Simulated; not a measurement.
Atomic calculation for Mt

The neutral meitnerium atom in the configuration [Rn] 5f14 6d6 7s2 7p1 (high spin). Computed at this level: scalar-relativistic Kohn-Sham, HCTH/407, spin-polarised, spherical densities, finite nucleus (the in-house radial solver).

### Input
```
Z 109
configuration [Rn] 5f14 6d6 7s2 7p1
relativity scalar-relativistic
functional hcth_407
spin polarised
nucleus finite rms 6.0196 fm
c 137.035999084
```

Energies in input and log are in hartree, lengths in bohr (the nuclear radius in fm).

### The program's output
```
1s      1   1.0000       -6556.83720977
2s      1   1.0000       -1317.72524591
2p      1   3.0000       -1009.85942066
3s      1   1.0000        -350.56062831
3p      1   3.0000        -268.04364029
3d      1   5.0000        -214.91909548
4s      1   1.0000         -98.52772435
4p      1   3.0000         -71.77138768
4d      1   5.0000         -51.53379614
4f      1   7.0000         -32.29679904
5s      1   1.0000         -24.81024855
5p      1   3.0000         -15.97116025
5d      1   5.0000          -8.70281961
5f      1   7.0000          -2.03285949
6s      1   1.0000          -4.30559391
6p      1   3.0000          -2.04935721
6d      1   5.0000          -0.37705399
7s      1   1.0000          -0.41364304
7p      1   1.0000          -0.09017300
1s      2   1.0000       -6556.83703183
2s      2   1.0000       -1317.72042582
2p      2   3.0000       -1009.85488497
3s      2   1.0000        -350.55836364
3p      2   3.0000        -268.04133425
3d      2   5.0000        -214.91548071
4s      2   1.0000         -98.52373354
4p      2   3.0000         -71.76758438
4d      2   5.0000         -51.52929590
4f      2   7.0000         -32.29248903
5s      2   1.0000         -24.80063767
5p      2   3.0000         -15.96330180
5d      2   5.0000          -8.69537843
5f      2   7.0000          -2.01477275
6s      2   1.0000          -4.26468494
6p      2   3.0000          -1.96767462
6d      2   1.0000          -0.26621562
7s      2   1.0000          -0.32291324
7p      2   0.0000          -0.08556733
Etot -43608.84238234614
Ekin 56383.804243773586
Encl -115007.87551515666
Eh 15683.205094166577
Exc -667.9762051296517
err 7.552890960015027e-09
it 23
```

### Slater integrals of the outer shells (hartree)

```tsv
integral	value
F0(7p,7p)	0.2237
F2(7p,7p)	0.1179
F0(7p,6d)	0.2788
F2(7p,6d)	0.0926
G1(7p,6d)	0.0490
G3(7p,6d)	0.0368
F0(7p,7s)	0.2655
G1(7p,7s)	0.1247
F0(6d,6d)	0.4853
F2(6d,6d)	0.2561
F4(6d,6d)	0.1705
F0(6d,7s)	0.4002
G2(6d,7s)	0.1445
F0(7s,7s)	0.3566
```

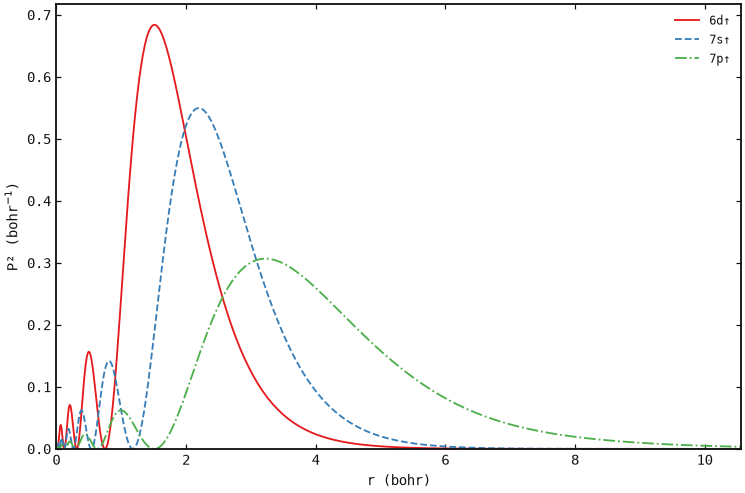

*The radial probability densities P² of 7p up, 6d up and 7s up.*

6d up: outer maximum at 1.51 bohr, ⟨r⟩ = 1.87 bohr, 3 nodes, eigenvalue −10.3 eV; 7s up: outer maximum at 2.20 bohr, ⟨r⟩ = 2.53 bohr, 6 nodes, eigenvalue −11.3 eV; 7p up: outer maximum at 3.22 bohr, ⟨r⟩ = 4.06 bohr, 5 nodes, eigenvalue −2.45 eV. The innermost lobes are too small to be seen at this scale.

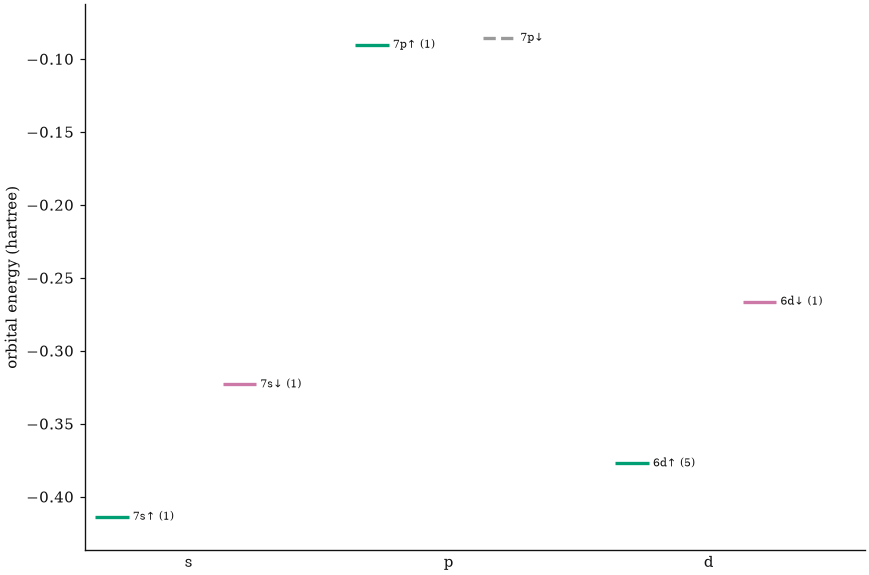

*The outer levels are drawn by angular momentum (occupations in brackets, up spins at the left of each column and down spins at the right, empty levels dashed).*

The highest occupied level is 7p up at −0.0902 hartree. From the top down the occupied levels run 7p up (−0.0902 hartree), 6d down (−0.266 hartree), 7s down (−0.323 hartree), 6d up (−0.377 hartree), 7s up (−0.414 hartree). The lowest empty level drawn is 7p down at −0.0856 hartree. The largest exchange splitting (down less up) among the shells drawn in both spins is that of 6d, 0.111 hartree.

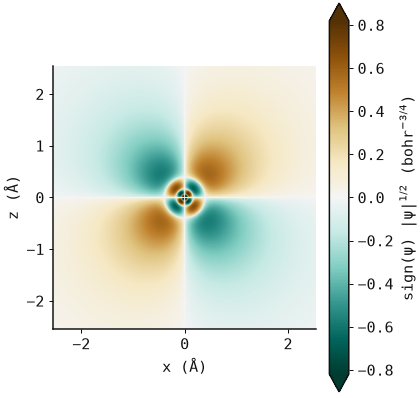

*The 6d(xz) orbital of up spin. In the xz plane through the nucleus, the colour gives the signed square root of ψ. (1 bohr = 0.529 Å.) The radial function comes from the spherical calculation and is multiplied by a real spherical harmonic; the overall sign is chosen so that the largest lobe of P(r) is positive; at the scalar-relativistic level it is the large component.*

It has the nodal planes xy and yz and 3 radial nodes, at r = 0.123, 0.315 and 0.750 bohr. The outermost maximum of P² lies at 1.51 bohr, ⟨r⟩ = 1.87 bohr, 90 % of the charge lies within 2.83 bohr, and the eigenvalue is −10.3 eV, with 5 electrons in the shell for this spin.

### Summary

| quantity | value |
| --- | --- |
| outcome | converged |
| total energy | −43608.8424 hartree |
| kinetic energy | 56383.8042 hartree |
| electron–nucleus energy | −115007.8755 hartree |
| Hartree energy | 15683.2051 hartree |
| exchange–correlation energy | −667.976205 hartree |
| radius at density 0.001 e/bohr³ | 4.83 bohr |
| SCF iterations | 23 |
| hardware | 1 CPU thread, shared host |
| wall time | 0.58 s |
